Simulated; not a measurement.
H6C2O: several calculations on one system

Part 1: Relaxation

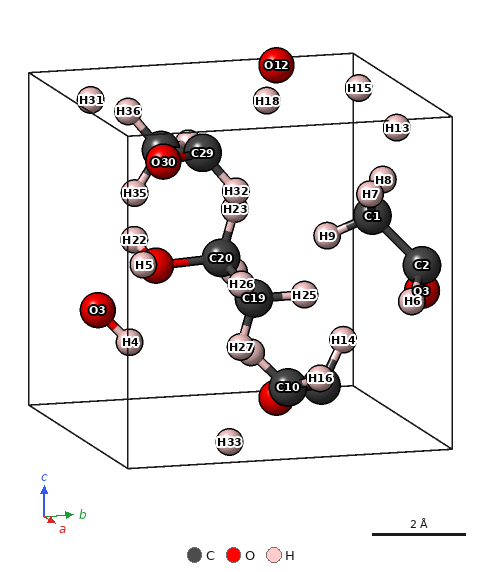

An amorphous cell of composition H$_{6}$C$_{2}$O, before the relaxation. The picture is a ball-and-stick view of the cell of the calculation, seen slightly off an axis.

The cell holds 4 CH3CH2OH. The run prepares the start of a later molecular dynamics calculation, from a guessed geometry.

These are results of an electronic-structure code, DFT PBE, scalar-relativistic, plane waves, PAW, not measurements.

Input file:
```yaml
crystal:
  lattice:
    - [7.293633, 0.0, 0.0]
    - [0.0, 7.293633, 0.0]
    - [0.0, 0.0, 7.293633]
  atoms:
    - { symbol: C, position: [0.7720324, 0.823828, 0.6697003] }
    - { symbol: C, position: [0.8375953, 0.9565988, 0.5246323] }
    - { symbol: O, position: [0.682181, 1.0043198, 0.415823] }
    - { symbol: H, position: [0.723077, 1.089689, 0.3221481] }
    - { symbol: H, position: [0.8975906, 1.0787581, 0.5893907] }
    - { symbol: H, position: [0.9448033, 0.8925178, 0.4402754] }
    - { symbol: H, position: [0.8855165, 0.7817766, 0.7581524] }
    - { symbol: H, position: [0.6664025, 0.8881368, 0.7540369] }
    - { symbol: H, position: [0.7135593, 0.7021174, 0.6050985] }
    - { symbol: C, position: [0.3861314, 0.681005, 0.0872943] }
    - { symbol: C, position: [0.2433488, 0.8282488, 0.0572329] }
    - { symbol: O, position: [0.0808866, 0.7389781, -0.0052744] }
    - { symbol: H, position: [-0.0117023, 0.8326524, -0.0249673] }
    - { symbol: H, position: [0.2178331, 0.902801, 0.1857121] }
    - { symbol: H, position: [0.2924271, 0.9281591, -0.0443804] }
    - { symbol: H, position: [0.51472, 0.7410268, 0.1355965] }
    - { symbol: H, position: [0.3375923, 0.5825837, 0.189094] }
    - { symbol: H, position: [0.4120979, 0.6079118, -0.0407256] }
    - { symbol: C, position: [0.5361162, 0.5307771, 0.3923553] }
    - { symbol: C, position: [0.3553728, 0.4841676, 0.4825255] }
    - { symbol: O, position: [0.3309229, 0.2907886, 0.4658772] }
    - { symbol: H, position: [0.2149933, 0.2595764, 0.5235097] }
    - { symbol: H, position: [0.3573068, 0.5259665, 0.6273188] }
    - { symbol: H, position: [0.2430194, 0.5586828, 0.4151446] }
    - { symbol: H, position: [0.5629731, 0.6780237, 0.4005937] }
    - { symbol: H, position: [0.6476283, 0.4575273, 0.4602192] }
    - { symbol: H, position: [0.5334765, 0.4902049, 0.2482966] }
    - { symbol: C, position: [0.6034667, 0.2231011, 0.8698288] }
    - { symbol: C, position: [0.7973508, 0.2922331, 0.8943445] }
    - { symbol: O, position: [0.9141729, 0.1353972, 0.899391] }
    - { symbol: H, position: [1.0391686, 0.1785692, 0.9151276] }
    - { symbol: H, position: [0.8346741, 0.3835779, 0.7804186] }
    - { symbol: H, position: [0.8083577, 0.371746, 1.0219084] }
    - { symbol: H, position: [0.5067038, 0.3374832, 0.8648883] }
    - { symbol: H, position: [0.592574, 0.1451613, 0.7424997] }
    - { symbol: H, position: [0.5662888, 0.1333434, 0.9837031] }
basis:
  ecutwfc: 420.0
kpoints:
  mp_grid: { grid: [1, 1, 1] }
hamiltonian:
  xc: pbe
scf:
  occupations: { method: fermi_dirac, width: 0.05 }
  lower_state_search: "off"
relax:
  f_tol: 0.3
  max_steps: 15
  adjacent_minimum: "off"
```

Run as
```bash
dft run input.yaml --threads 1 --pin off --max-ram 3072MiB --backend cpu --events-out ev --progress --plain --runs-dir out
```

Q: What does the optimiser find from here?

A: After 8 accepted moves (9 points after the start) the energy has fallen by 38.7 meV per atom. The largest force component goes from 0.68 to 0.16 eV/Å. 1 step only repeated the SCF at the same geometry. The forces were under the threshold at step 1 (counted from 0), but the run went on from there. The largest move is that of H31, 1.28 Å along [0 1 3]. Largest moves by element: H 1.28 Å, O 1.11 Å, C 0.75 Å. The cell doesn't change. Some distances before and after: C29–O30 1.427 → 1.455 Å, C20–O21 1.427 → 1.435 Å, C11–H15 1.099 → 1.107 Å, O12–H13 0.971 → 0.977 Å. Bond angles that change, for instance: C1–C2–O3 107.1° → 109.8°.

The structure at the end:

```
CELL_PARAMETERS angstrom
7.29363 0.00000 0.00000
0.00000 7.29363 0.00000
0.00000 0.00000 7.29363
ATOMIC_POSITIONS crystal
C 0.81842 0.79577 0.61351
C 0.87805 0.94062 0.47753
O 0.73818 0.96698 0.34307
H 0.78911 0.04463 0.24688
H 0.90347 0.07141 0.55238
H 0.00816 0.89983 0.41145
H 0.92469 0.77499 0.71847
H 0.69050 0.83610 0.68303
H 0.79392 0.66487 0.54262
C 0.38249 0.72763 0.02044
C 0.24716 0.88203 0.05245
O 0.06725 0.81697 0.01026
H 0.98644 0.92376 0.00698
H 0.25552 0.92884 0.19627
H 0.28272 0.00010 0.96405
H 0.51844 0.76357 0.07374
H 0.33535 0.60431 0.09277
H 0.39366 0.69553 0.87391
C 0.48681 0.44291 0.41538
C 0.29443 0.42252 0.49044
O 0.23920 0.23542 0.46447
H 0.12099 0.21748 0.52335
H 0.29097 0.45955 0.63732
H 0.19967 0.51630 0.41815
H 0.53009 0.58697 0.41834
H 0.58428 0.36046 0.49519
H 0.49175 0.39529 0.27286
C 0.62444 0.25843 0.90772
C 0.80937 0.33307 0.96429
O 0.91525 0.18361 0.04346
H 0.03334 0.23215 0.08205
H 0.88314 0.39150 0.84532
H 0.79467 0.44296 0.06744
H 0.53446 0.37167 0.86455
H 0.63599 0.16121 0.79301
H 0.55829 0.18799 0.02362
```

The end point in the same view:

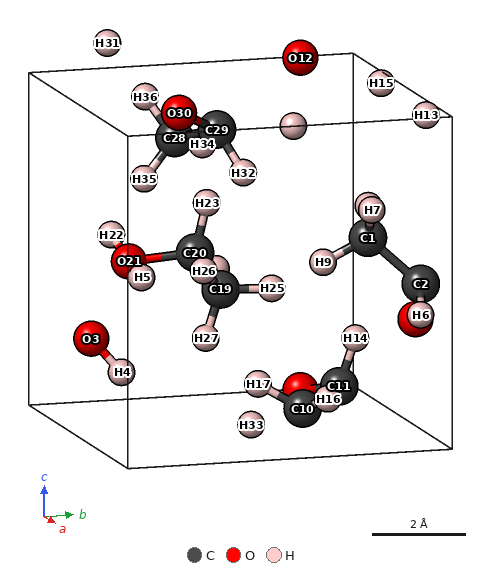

Limits of the set-up: the periodic images lie only 7.3 Å apart, so the values are limited by the cell's size.

Part 2: Dynamics

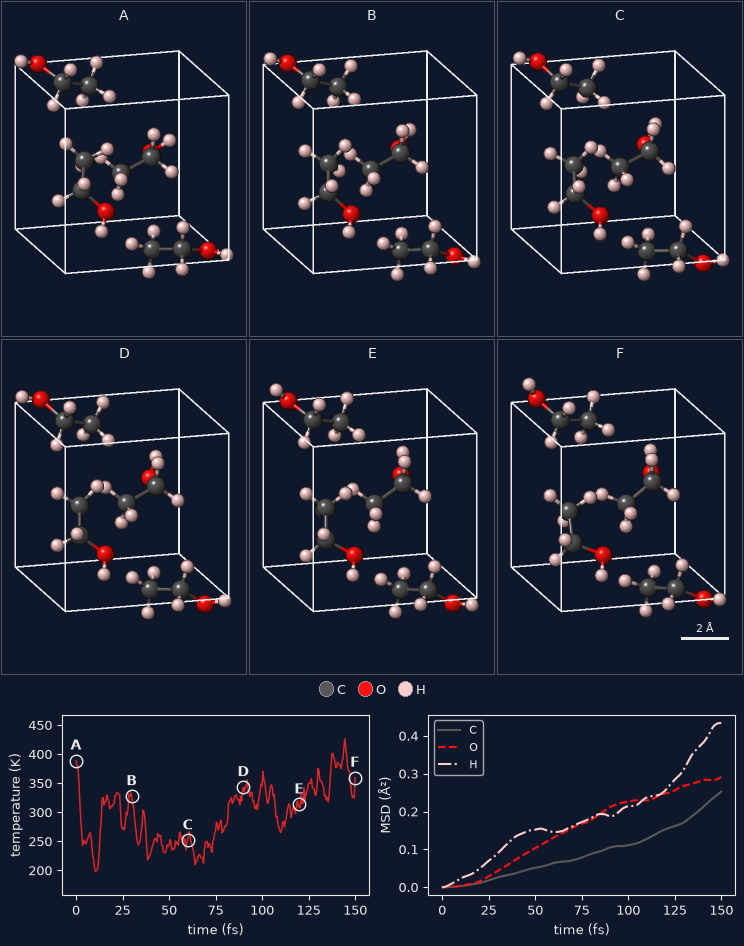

Molecular dynamics of a periodic cell with 4 CH3CH2OH at 0.789 g/cm³, 150 fs long. Frames (A at 0 fs, B at 30 fs, C at 60 fs, D at 90 fs, E at 120 fs, F at 150 fs) and the history of the run. Style: ball-and-stick. Shown: the simulation cell, from a free direction. Atoms that leave the cell re-enter on the other side.

Level of theory: DFT PBE, scalar-relativistic, plane waves, PAW. Set-up: plane-wave cutoff 420 eV; k-point mesh 1 × 1 × 1; Fermi-Dirac smearing 0.05 eV; Langevin thermostat (NVT); set temperature 400 K; time step 0.5 fs; H given the mass 2.014 u; friction 0.02 per fs.

### Describe the run.

Over the second half the temperature averages 329 K (spread ±34 K). The potential energy in the second half lies on average 34.6 meV per atom above the first frame. In the second half of the run the atoms are, in the root-mean-square, this far from where they began (common drift taken out): H 0.52 Å, O 0.49 Å, C 0.38 Å. The heavy atoms stay within a fraction of a molecule's size of their starting places; so short a run doesn't tell a liquid from a solid.

Limits of the set-up: masses were changed (H 2.014 u), which shifts the vibrations; the periodic images lie only 7.3 Å apart, so the values are limited by the cell's size.

The run took 10 min on 1 thread of Arm Neoverse V1 (shared host), peak memory 0.42 GiB.

Part 3: Dynamics

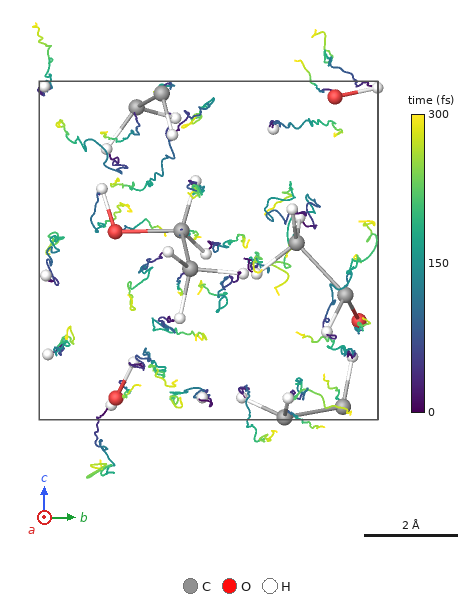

Molecular dynamics of a periodic cell with 4 CH3CH2OH at 0.789 g/cm³, 300 fs long. It starts from the last geometry of an earlier run, with fresh velocities. Lines trace each atom's path, coloured by time; spheres stand at the starting positions. Seen along the a axis in the simulation cell.

All numbers below come from DFT PBE, scalar-relativistic, plane waves, PAW. Set-up: plane-wave cutoff 420 eV; k-point mesh 1 × 1 × 1; Fermi-Dirac smearing 0.05 eV; Langevin thermostat (NVT); set temperature 400 K; time step 0.75 fs; H given the mass 2.014 u; friction 0.01 per fs.

### What do the traces tell about the motion?

In the second half of the run the atoms are, in the root-mean-square, this far from where they began (common drift taken out): H 1.23 Å, O 0.89 Å, C 0.65 Å. The heavy atoms stay within a fraction of a molecule's size of their starting places; so short a run doesn't tell a liquid from a solid. The mean temperature in the second half is 448 K (standard deviation 41 K). The potential energy in the second half lies on average 10.2 meV per atom above the first frame.

Limits of the set-up: masses were changed (H 2.014 u), which shifts the vibrations; the periodic images lie only 7.3 Å apart, so the values are limited by the cell's size.

The run took 15 min on 1 thread of Arm Neoverse V1, on a shared host, peak memory 0.42 GiB.
